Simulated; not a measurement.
# Al(111) with 4 layers of random Al-Au, 2x2: scattering by chemical disorder, part 2 of 2

Wanted: resistance against the alloy's length, first Al(111) with 4 layers of random Al-Au, 2x2.

unnamed code; plane-wave DFT, PBE, PAW files; ballistic transport by layer matching (Landauer), zero bias; PAW set soft_1.

So far. Step 2 (With 4 alloy layers): Over the solved energies the transmission per spin lies between 2.99 and 3.15, out of 5.41 channels of the lead on average (up to 5.59). The log calls the step of a lead's potential too much.

## (3) With 8 alloy layers

System of this step: Al(111) with 8 layers of random Al-Au, 2x2. The cell holds 56 atoms: 48 Al and 8 Au. Its edges and angles: a = 5.725 Å, b = 5.725 Å, c = 32.761 Å, α = 87.5°, β = 92.5°, γ = 120.0°. It derives from Al. Regions: lead, 24 atoms (24 Al); scattering region, 32 atoms (24 Al and 8 Au). The structure is stacked along c, and the current runs across the ab planes.

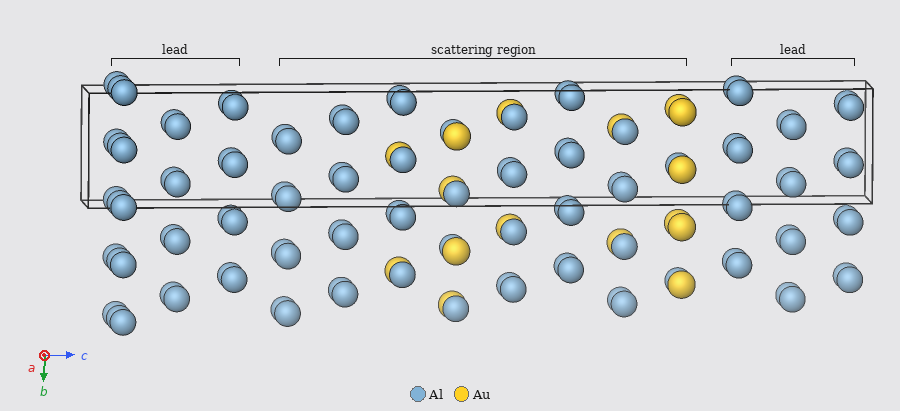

The cell of this step (aluminium light blue, gold yellow). 1×2×1 cells are drawn. Some periodic images of atoms are drawn too.

Input file input.yaml:

```yaml
crystal:
  lattice:
    - [5.7246940741, 0.0, 0.0]
    - [-2.862347037, 4.957730497, 0.0]
    - [-1.4311735185, 0.8262884162, 32.7193519684]
  atoms:
    - { symbol: Al, position: [0.005952381, 0.994047619, 0.0357142857] }
    - { symbol: Al, position: [0.005952381, 0.494047619, 0.0357142857] }
    - { symbol: Al, position: [0.505952381, 0.994047619, 0.0357142857] }
    - { symbol: Al, position: [0.505952381, 0.494047619, 0.0357142857] }
    - { symbol: Al, position: [0.1845238095, 0.3154761905, 0.1071428571] }
    - { symbol: Al, position: [0.1845238095, 0.8154761905, 0.1071428571] }
    - { symbol: Al, position: [0.6845238095, 0.3154761905, 0.1071428571] }
    - { symbol: Al, position: [0.6845238095, 0.8154761905, 0.1071428571] }
    - { symbol: Al, position: [0.3630952381, 0.1369047619, 0.1785714286] }
    - { symbol: Al, position: [0.3630952381, 0.6369047619, 0.1785714286] }
    - { symbol: Al, position: [0.8630952381, 0.1369047619, 0.1785714286] }
    - { symbol: Al, position: [0.8630952381, 0.6369047619, 0.1785714286] }
    - { symbol: Al, position: [0.0416666667, 0.9583333333, 0.25] }
    - { symbol: Al, position: [0.0416666667, 0.4583333333, 0.25] }
    - { symbol: Al, position: [0.5416666667, 0.9583333333, 0.25] }
    - { symbol: Al, position: [0.5416666667, 0.4583333333, 0.25] }
    - { symbol: Al, position: [0.2202380952, 0.2797619048, 0.3214285714] }
    - { symbol: Al, position: [0.2202380952, 0.7797619048, 0.3214285714] }
    - { symbol: Al, position: [0.7202380952, 0.2797619048, 0.3214285714] }
    - { symbol: Al, position: [0.7202380952, 0.7797619048, 0.3214285714] }
    - { symbol: Al, position: [0.3988095238, 0.1011904762, 0.3928571429] }
    - { symbol: Au, position: [0.3988095238, 0.6011904762, 0.3928571429] }
    - { symbol: Al, position: [0.8988095238, 0.1011904762, 0.3928571429] }
    - { symbol: Al, position: [0.8988095238, 0.6011904762, 0.3928571429] }
    - { symbol: Au, position: [0.0773809524, 0.9226190476, 0.4642857143] }
    - { symbol: Al, position: [0.0773809524, 0.4226190476, 0.4642857143] }
    - { symbol: Al, position: [0.5773809524, 0.9226190476, 0.4642857143] }
    - { symbol: Au, position: [0.5773809524, 0.4226190476, 0.4642857143] }
    - { symbol: Au, position: [0.255952381, 0.244047619, 0.5357142857] }
    - { symbol: Al, position: [0.255952381, 0.744047619, 0.5357142857] }
    - { symbol: Al, position: [0.755952381, 0.244047619, 0.5357142857] }
    - { symbol: Al, position: [0.755952381, 0.744047619, 0.5357142857] }
    - { symbol: Al, position: [0.4345238095, 0.0654761905, 0.6071428571] }
    - { symbol: Al, position: [0.4345238095, 0.5654761905, 0.6071428571] }
    - { symbol: Al, position: [0.9345238095, 0.0654761905, 0.6071428571] }
    - { symbol: Al, position: [0.9345238095, 0.5654761905, 0.6071428571] }
    - { symbol: Al, position: [0.1130952381, 0.8869047619, 0.6785714286] }
    - { symbol: Au, position: [0.1130952381, 0.3869047619, 0.6785714286] }
    - { symbol: Al, position: [0.6130952381, 0.8869047619, 0.6785714286] }
    - { symbol: Al, position: [0.6130952381, 0.3869047619, 0.6785714286] }
    - { symbol: Au, position: [0.2916666667, 0.2083333333, 0.75] }
    - { symbol: Al, position: [0.2916666667, 0.7083333333, 0.75] }
    - { symbol: Au, position: [0.7916666667, 0.2083333333, 0.75] }
    - { symbol: Au, position: [0.7916666667, 0.7083333333, 0.75] }
    - { symbol: Al, position: [0.4702380952, 0.0297619048, 0.8214285714] }
    - { symbol: Al, position: [0.4702380952, 0.5297619048, 0.8214285714] }
    - { symbol: Al, position: [0.9702380952, 0.0297619048, 0.8214285714] }
    - { symbol: Al, position: [0.9702380952, 0.5297619048, 0.8214285714] }
    - { symbol: Al, position: [0.1488095238, 0.8511904762, 0.8928571429] }
    - { symbol: Al, position: [0.1488095238, 0.3511904762, 0.8928571429] }
    - { symbol: Al, position: [0.6488095238, 0.8511904762, 0.8928571429] }
    - { symbol: Al, position: [0.6488095238, 0.3511904762, 0.8928571429] }
    - { symbol: Al, position: [0.3273809524, 0.1726190476, 0.9642857143] }
    - { symbol: Al, position: [0.3273809524, 0.6726190476, 0.9642857143] }
    - { symbol: Al, position: [0.8273809524, 0.1726190476, 0.9642857143] }
    - { symbol: Al, position: [0.8273809524, 0.6726190476, 0.9642857143] }
kpoints:
  mp_grid: { grid: [5, 5, 1] }
hamiltonian:
  xc: pbe
  pseudopotentials: { kind: paw, paw: { folder: soft_1 } }
scf:
  occupations: { method: fermi_dirac, width: 0.1 }
output:
  transmission:
    leads: [[0, 4]]
    kmesh: [10, 10]
    e_range: [-0.05, 0.05]
    de: 0.05
  write_potential: true
  write_density: true
  volumetric_format: npy
```

Launch:

```console
dft run input.yaml --threads 4 --pin off --max-ram 15360MiB --backend cpu --events-out ev --progress --plain --runs-dir out
```

Numbers of over 12 decimals in the logs are rounded to 6 here.

What it wrote:

```text
[...]
Crystal: 56 atoms, lattice volume = 928.624 Å³
Basis set: ecut = 420 eV, 18271 PW (Γ)
Bands: 204, of which v1, the nominal top of the filled ones, is band 148 counted from 1 (147 counted from 0)
Symmetry: 1 space group operations
[...]
k-points: 13 of 25 (time reversal used)
[...]
SCF iter   1: F=—  HF=-131126.381225 eV  |F-HF|=—  |Δ(HF+E_count)|=         —  Δρ=2.30e-1  dr2=5.33e3  ethr=3.10e-3  ⟨swp⟩=7.2  Hψ=11872  notcnv=0  defer=15
[...]
SCF iter  14: F=-131013.974113 eV  HF=-131013.974113 eV  |F-HF|=2.99e-8  |Δ(HF+E_count)|=   2.90e-8  Δρ=8.50e-7  dr2=3.27e-8  ethr=3.38e-11  ⟨swp⟩=15.4  Hψ=11847  notcnv=0
SCF 1 converged in 14 iterations: F = -131013.974113 eV  dr2 = 3.27e-8
[...]
transmission: 214 of 2132 steps passed
transmission: 428 of 2132 steps passed
[...]
transmission: 2132 of 2132 steps passed
SCF converged after 14 iterations
Free energy (F): -131013.974113 eV
[...]
Internal energy: -131013.205615 eV  (E = F + TS)
E sigma→0 (E₀):  -131013.589864 eV
Entropy (-TS):   -0.768499 eV (-13.723 meV/atom)
Fermi energy:    10.022200 eV
[...]
--- Band table (eV; the first three rows and the last of 13) ---
  k-point 0: bands = [... 144 lower, 8.6304, 8.6493, 8.8540, 8.8826, 8.8990, 9.1849, 9.3711, 9.4229, ... 52 higher]
  k-point 1: bands = [... 144 lower, 8.9883, 9.1772, 9.2110, 9.3008, 9.4529, 9.6234, 9.7440, 9.7873, ... 52 higher]
  k-point 2: bands = [... 144 lower, 10.0378, 10.1056, 10.1810, 10.2287, 10.2706, 10.3109, 10.3605, 10.4222, ... 52 higher]
  k-point 12: bands = [... 144 lower, 9.6892, 9.7695, 9.9958, 10.0760, 10.1122, 10.1319, 10.2637, 10.2867, ... 52 higher]
--- Transmission ---
  basis      : 253 plane waves across, 41 finite elements along
  points     : 52, standing for a mesh of 10 x 10
[...]
channels       : 5.590000e0 a spin
[...]
junction   : crystal 0 to crystal 0, 3.04 to 33.42 Å
    transmission   : 2.491675e0 a spin
[...]
```

Wall time 8.1 min (4 threads of Arm Neoverse V2, shared host); peak memory 4.3 GiB.

This step gave:

```
free energy                                    : -131013.9741 eV
energy at zero smearing                        : -131013.5899 eV
Fermi energy                                   : 10.02 eV
transmission per spin nearest the Fermi level  : 2.492
open channels per spin nearest the Fermi level : 5.59
step of the lead's potential                   : 23.5 meV
```

Per spin. Table of transmission, zone mean by energy, zero at the Fermi level:

| energy (eV) | transmission, zone mean |
| --- | --- |
| -0.0500 | 2.42 |
| 0.0000 | 2.49 |
| 0.0500 | 2.51 |

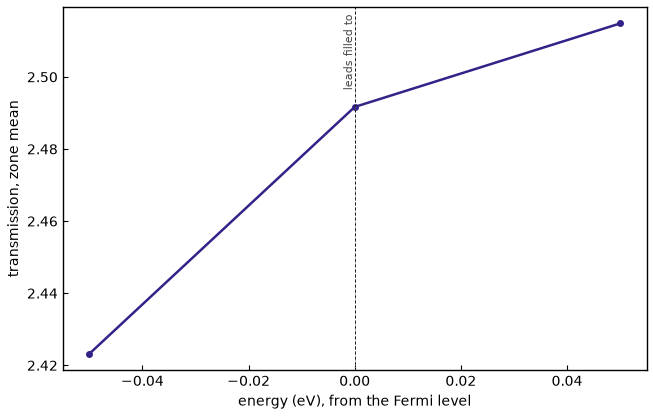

Transmission, zone mean, plotted against energy.

Over the solved energies the transmission per spin lies between 2.42 and 2.51, out of 5.49 channels of the lead on average (up to 5.59).

## (4) With 12 alloy layers

System of this step: Al(111) with 12 layers of random Al-Au, 2x2. The cell holds 72 atoms: 60 Al and 12 Au. Its edges and angles: a = 5.725 Å, b = 5.725 Å, c = 42.068 Å, α = 90.0°, β = 90.0°, γ = 120.0°. It derives from Al. Regions: lead, 24 atoms (24 Al); scattering region, 48 atoms (36 Al and 12 Au). The structure is stacked along c, and the current runs across the ab planes.

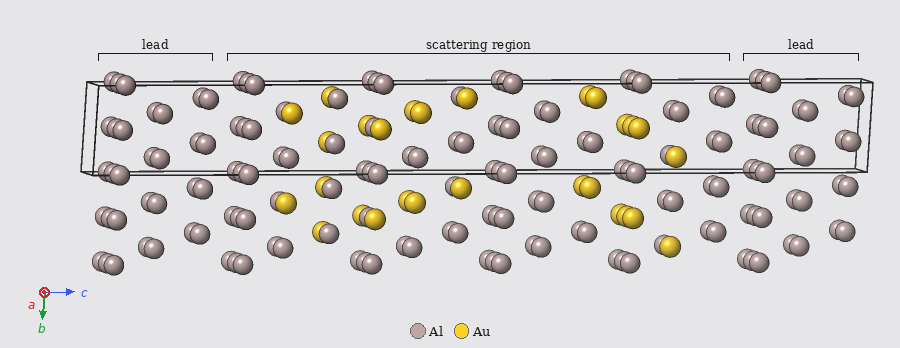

The cell of this step (aluminium light grey, gold yellow). 1×2×1 cells are drawn. Some periodic images of atoms are drawn too.

Input file input.yaml:

```yaml
crystal:
  lattice:
    - [5.7246940741, 0.0, 0.0]
    - [-2.862347037, 4.957730497, 0.0]
    - [0.0, 0.0, 42.0677382451]
  atoms:
    - { symbol: Al, position: [0.0, 0.0, 0.0277777778] }
    - { symbol: Al, position: [0.0, 0.5, 0.0277777778] }
    - { symbol: Al, position: [0.5, 0.0, 0.0277777778] }
    - { symbol: Al, position: [0.5, 0.5, 0.0277777778] }
    - { symbol: Al, position: [0.1666666667, 0.3333333333, 0.0833333333] }
    - { symbol: Al, position: [0.1666666667, 0.8333333333, 0.0833333333] }
    - { symbol: Al, position: [0.6666666667, 0.3333333333, 0.0833333333] }
    - { symbol: Al, position: [0.6666666667, 0.8333333333, 0.0833333333] }
    - { symbol: Al, position: [0.3333333333, 0.1666666667, 0.1388888889] }
    - { symbol: Al, position: [0.3333333333, 0.6666666667, 0.1388888889] }
    - { symbol: Al, position: [0.8333333333, 0.1666666667, 0.1388888889] }
    - { symbol: Al, position: [0.8333333333, 0.6666666667, 0.1388888889] }
    - { symbol: Al, position: [0.0, 0.0, 0.1944444444] }
    - { symbol: Al, position: [0.0, 0.5, 0.1944444444] }
    - { symbol: Al, position: [0.5, 0.0, 0.1944444444] }
    - { symbol: Al, position: [0.5, 0.5, 0.1944444444] }
    - { symbol: Al, position: [0.1666666667, 0.3333333333, 0.25] }
    - { symbol: Al, position: [0.1666666667, 0.8333333333, 0.25] }
    - { symbol: Au, position: [0.6666666667, 0.3333333333, 0.25] }
    - { symbol: Al, position: [0.6666666667, 0.8333333333, 0.25] }
    - { symbol: Au, position: [0.3333333333, 0.1666666667, 0.3055555556] }
    - { symbol: Au, position: [0.3333333333, 0.6666666667, 0.3055555556] }
    - { symbol: Al, position: [0.8333333333, 0.1666666667, 0.3055555556] }
    - { symbol: Al, position: [0.8333333333, 0.6666666667, 0.3055555556] }
    - { symbol: Al, position: [0.0, 0.0, 0.3611111111] }
    - { symbol: Au, position: [0.0, 0.5, 0.3611111111] }
    - { symbol: Al, position: [0.5, 0.0, 0.3611111111] }
    - { symbol: Al, position: [0.5, 0.5, 0.3611111111] }
    - { symbol: Au, position: [0.1666666667, 0.3333333333, 0.4166666667] }
    - { symbol: Al, position: [0.1666666667, 0.8333333333, 0.4166666667] }
    - { symbol: Au, position: [0.6666666667, 0.3333333333, 0.4166666667] }
    - { symbol: Al, position: [0.6666666667, 0.8333333333, 0.4166666667] }
    - { symbol: Al, position: [0.3333333333, 0.1666666667, 0.4722222222] }
    - { symbol: Al, position: [0.3333333333, 0.6666666667, 0.4722222222] }
    - { symbol: Au, position: [0.8333333333, 0.1666666667, 0.4722222222] }
    - { symbol: Al, position: [0.8333333333, 0.6666666667, 0.4722222222] }
    - { symbol: Al, position: [0.0, 0.0, 0.5277777778] }
    - { symbol: Al, position: [0.0, 0.5, 0.5277777778] }
    - { symbol: Al, position: [0.5, 0.0, 0.5277777778] }
    - { symbol: Al, position: [0.5, 0.5, 0.5277777778] }
    - { symbol: Al, position: [0.1666666667, 0.3333333333, 0.5833333333] }
    - { symbol: Al, position: [0.1666666667, 0.8333333333, 0.5833333333] }
    - { symbol: Al, position: [0.6666666667, 0.3333333333, 0.5833333333] }
    - { symbol: Al, position: [0.6666666667, 0.8333333333, 0.5833333333] }
    - { symbol: Au, position: [0.3333333333, 0.1666666667, 0.6388888889] }
    - { symbol: Al, position: [0.3333333333, 0.6666666667, 0.6388888889] }
    - { symbol: Au, position: [0.8333333333, 0.1666666667, 0.6388888889] }
    - { symbol: Al, position: [0.8333333333, 0.6666666667, 0.6388888889] }
    - { symbol: Al, position: [0.0, 0.0, 0.6944444444] }
    - { symbol: Au, position: [0.0, 0.5, 0.6944444444] }
    - { symbol: Al, position: [0.5, 0.0, 0.6944444444] }
    - { symbol: Au, position: [0.5, 0.5, 0.6944444444] }
    - { symbol: Al, position: [0.1666666667, 0.3333333333, 0.75] }
    - { symbol: Al, position: [0.1666666667, 0.8333333333, 0.75] }
    - { symbol: Al, position: [0.6666666667, 0.3333333333, 0.75] }
    - { symbol: Au, position: [0.6666666667, 0.8333333333, 0.75] }
    - { symbol: Al, position: [0.3333333333, 0.1666666667, 0.8055555556] }
    - { symbol: Al, position: [0.3333333333, 0.6666666667, 0.8055555556] }
    - { symbol: Al, position: [0.8333333333, 0.1666666667, 0.8055555556] }
    - { symbol: Al, position: [0.8333333333, 0.6666666667, 0.8055555556] }
    - { symbol: Al, position: [0.0, 0.0, 0.8611111111] }
    - { symbol: Al, position: [0.0, 0.5, 0.8611111111] }
    - { symbol: Al, position: [0.5, 0.0, 0.8611111111] }
    - { symbol: Al, position: [0.5, 0.5, 0.8611111111] }
    - { symbol: Al, position: [0.1666666667, 0.3333333333, 0.9166666667] }
    - { symbol: Al, position: [0.1666666667, 0.8333333333, 0.9166666667] }
    - { symbol: Al, position: [0.6666666667, 0.3333333333, 0.9166666667] }
    - { symbol: Al, position: [0.6666666667, 0.8333333333, 0.9166666667] }
    - { symbol: Al, position: [0.3333333333, 0.1666666667, 0.9722222222] }
    - { symbol: Al, position: [0.3333333333, 0.6666666667, 0.9722222222] }
    - { symbol: Al, position: [0.8333333333, 0.1666666667, 0.9722222222] }
    - { symbol: Al, position: [0.8333333333, 0.6666666667, 0.9722222222] }
kpoints:
  mp_grid: { grid: [5, 5, 1] }
hamiltonian:
  xc: pbe
  pseudopotentials: { kind: paw, paw: { folder: soft_1 } }
scf:
  occupations: { method: fermi_dirac, width: 0.1 }
output:
  transmission:
    leads: [[0, 4]]
    kmesh: [10, 10]
    e_range: [-0.05, 0.05]
    de: 0.05
  write_potential: true
  write_density: true
  volumetric_format: npy
```

What it wrote:

```text
[...]
Crystal: 72 atoms, lattice volume = 1193.945 Å³
Basis set: ecut = 420 eV, 23469 PW (Γ)
Bands: 276, of which v1, the nominal top of the filled ones, is band 204 counted from 1 (203 counted from 0)
Symmetry: 1 space group operations
[...]
k-points: 13 of 25 (time reversal used)
[...]
SCF iter   1: F=—  HF=-190192.740335 eV  |F-HF|=—  |Δ(HF+E_count)|=         —  Δρ=2.00e-1  dr2=6.18e3  ethr=3.10e-3  ⟨swp⟩=6.9  Hψ=15615  notcnv=0  defer=64
[...]
SCF iter  12: F=-190070.629045 eV  HF=-190070.629046 eV  |F-HF|=5.56e-8  |Δ(HF+E_count)|=   5.91e-9  Δρ=1.31e-6  dr2=6.21e-8  ethr=2.45e-11  ⟨swp⟩=14.2  Hψ=18683  notcnv=0
SCF 1 converged in 12 iterations: F = -190070.629045 eV  dr2 = 6.21e-8
[...]
transmission: 282 of 2808 steps passed
transmission: 562 of 2808 steps passed
[...]
transmission: 2808 of 2808 steps passed
SCF converged after 12 iterations
Free energy (F): -190070.629045 eV
[...]
Internal energy: -190069.609206 eV  (E = F + TS)
E sigma→0 (E₀):  -190070.119126 eV
Entropy (-TS):   -1.019840 eV (-14.164 meV/atom)
Fermi energy:    10.370140 eV
[...]
--- Band table (eV; the first three rows and the last of 13) ---
  k-point 0: bands = [... 200 lower, 9.1749, 9.2194, 9.2579, 9.3140, 9.4297, 9.4865, 9.5779, 9.7467, ... 68 higher]
  k-point 1: bands = [... 200 lower, 9.5367, 9.6237, 9.7110, 9.8277, 9.8600, 9.9250, 9.9444, 10.1046, ... 68 higher]
  k-point 2: bands = [... 200 lower, 10.4555, 10.4823, 10.5002, 10.5486, 10.5966, 10.6235, 10.6485, 10.7453, ... 68 higher]
  k-point 12: bands = [... 200 lower, 10.2097, 10.2947, 10.4226, 10.4290, 10.4492, 10.4883, 10.5407, 10.5670, ... 68 higher]
--- Transmission ---
  basis      : 253 plane waves across, 54 finite elements along
  points     : 52, standing for a mesh of 10 x 10
[...]
channels       : 5.530000e0 a spin
[...]
junction   : crystal 0 to crystal 0, 0.70 to 40.43 Å
    transmission   : 2.290110e0 a spin
[...]
```

Elapsed: 12 min, on 4 threads; peak memory 7.1 GiB; 48 min of CPU time.

This step gave:

| Item | Value |
| --- | --- |
| free energy | -190070.6290 eV |
| energy at zero smearing | -190070.1191 eV |
| Fermi energy | 10.37 eV |
| transmission per spin nearest the Fermi level | 2.290 |
| open channels per spin nearest the Fermi level | 5.53 |
| step of the lead's potential | 18.6 meV |

Per spin. The transmission, zone mean by energy, zero at the Fermi level:

| energy (eV) | transmission, zone mean |
| --- | --- |
| -0.0500 | 2.22 |
| 0.0000 | 2.29 |
| 0.0500 | 2.29 |

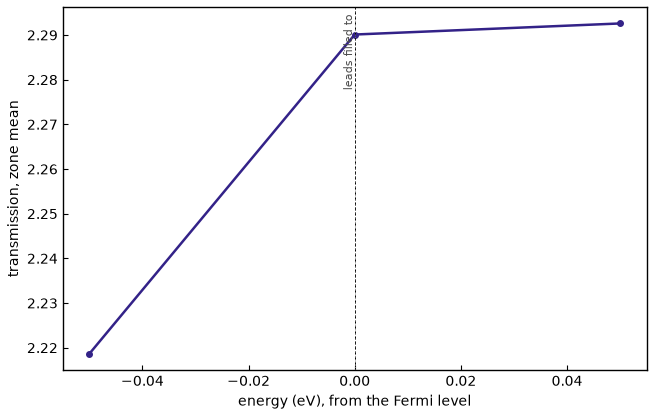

Transmission, zone mean against energy.

Over the solved energies the transmission per spin lies between 2.22 and 2.29, out of 5.47 channels of the lead on average (up to 5.59).

## (5) The fit

This step: plane-wave DFT, PBE, PAW files; ballistic transport by layer matching (Landauer), zero bias; residual resistivity from the slope of the area resistance, atoms on the host's lattice; PAW set soft_1.

Numbers from this step:

| Item | Value |
| --- | --- |
| resistivity | 23.06 µΩ cm |
| intercept | 0.3265 fΩ m² |
| scatter about the fit | 0.03835 fΩ m² |

Resistance, by row:

| run | length (Å) | T | channels N | RA (fΩ m²) |
| --- | --- | --- | --- | --- |
| n4 | 9.348 | 3.073 | 5.41 | 0.515 |
| n8 | 18.7 | 2.477 | 5.49 | 0.8119 |
| n12 | 28.05 | 2.267 | 5.47 | 0.9461 |

Area resistance against length of the alloy:

| length of the alloy (Å) | area resistance (fΩ m²) |
| --- | --- |
| 9.35 | 0.515 |
| 18.70 | 0.812 |
| 28.05 | 0.946 |

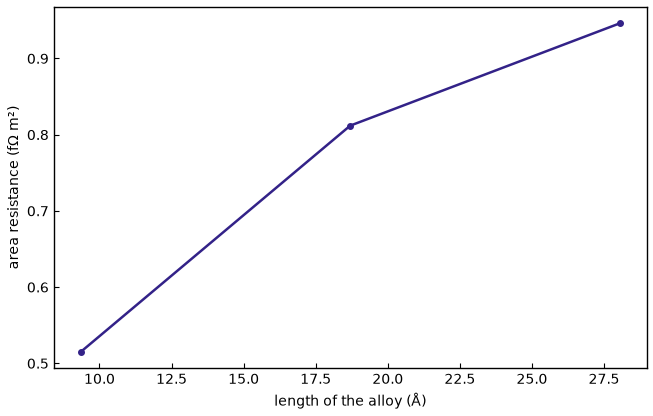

Area resistance against length of the alloy.

The area resistance goes from 0.51 to 0.95 fΩ m² between 9.3 and 28.0 Å, a slope of 23 µΩ cm.

By hand from the end points: (0.9461 − 0.5150) fΩ m² / (28.05 − 9.35) Å = 23 µΩ cm, since 1 fΩ m² per Å is 1000 µΩ cm.

## (6) Results

* resistivity from the slope: 23.1 µΩ cm
* area resistance over 9.35 Å: 0.515 fΩ m²
* area resistance over 18.7 Å: 0.812 fΩ m²
* area resistance over 28.0 Å: 0.946 fΩ m²

What this shows: The slope gives 23 µΩ cm. The points scatter by 0.038 fΩ m² about the line, with one random draw a length in a 2x2 cell, so the slope is a rough value. The lead's own channel count moves between the runs (5.41, 5.49 and 5.47), which shifts RA and the slope too. Read with a model of isotropic scattering on a spherical Fermi surface and the lead's 1.5×10¹⁵ S/m², this slope means a mean free path near 23 Å; over these lengths the model's slope is within 3 % of its bulk resistivity. The atoms sit on the host's lattice, so scattering by size misfit is left out. Spin-orbit coupling is left out, which matters for Au. A lead's potential steps by up to 26 meV from period to period, which the log calls too much, so longer leads could move the result.

[Logs are printed without paths, hosts, clocks, repeated set-up lines and the standing remarks that a program may print on its own settings, such as how far it seeks lower states.]

[Hosts, paths, dates, database ids (printed as entryN), source tags and the programs' standing remarks are cut or masked in the printed files.]
